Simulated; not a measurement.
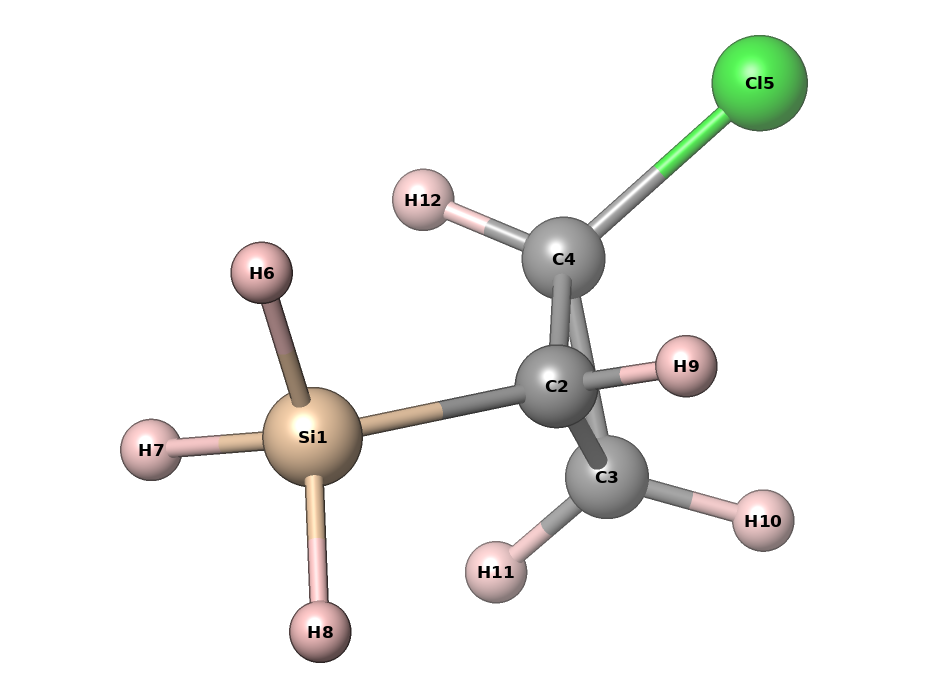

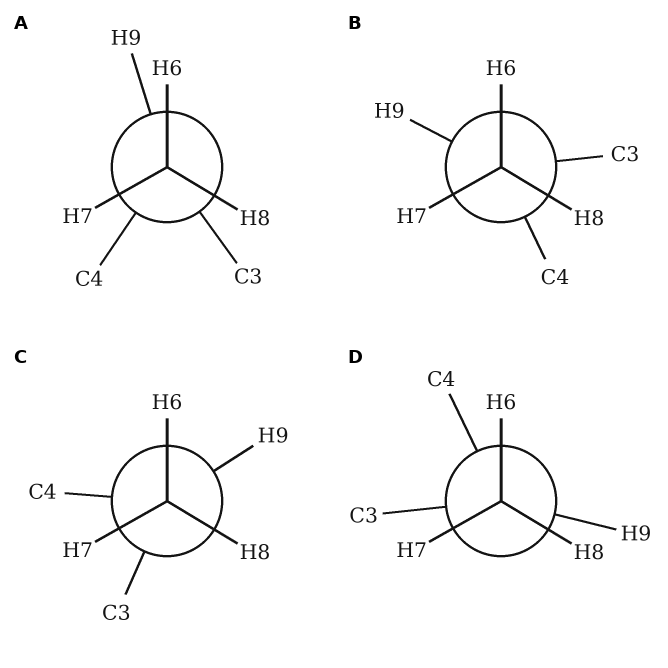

Distant atoms are faded towards the background colour. Bonds that would overlap in a projection are set slightly apart. Computed geometry: PBE-D4/def2-SVP optimisation. No frequency run is at hand to confirm it as a minimum.

> Which Newman projection shows the view along Si1–C2, with Si1 in front?

C. The torsion angle H6–Si1–C2–C3 is −156°, antiperiplanar (anti).

Timing: the run behind this (12 atoms in its input) needed 6.5 s of wall time on 4 threads of Intel Xeon Platinum 8488C. The host was shared, so the time is rough. The program was a development build.
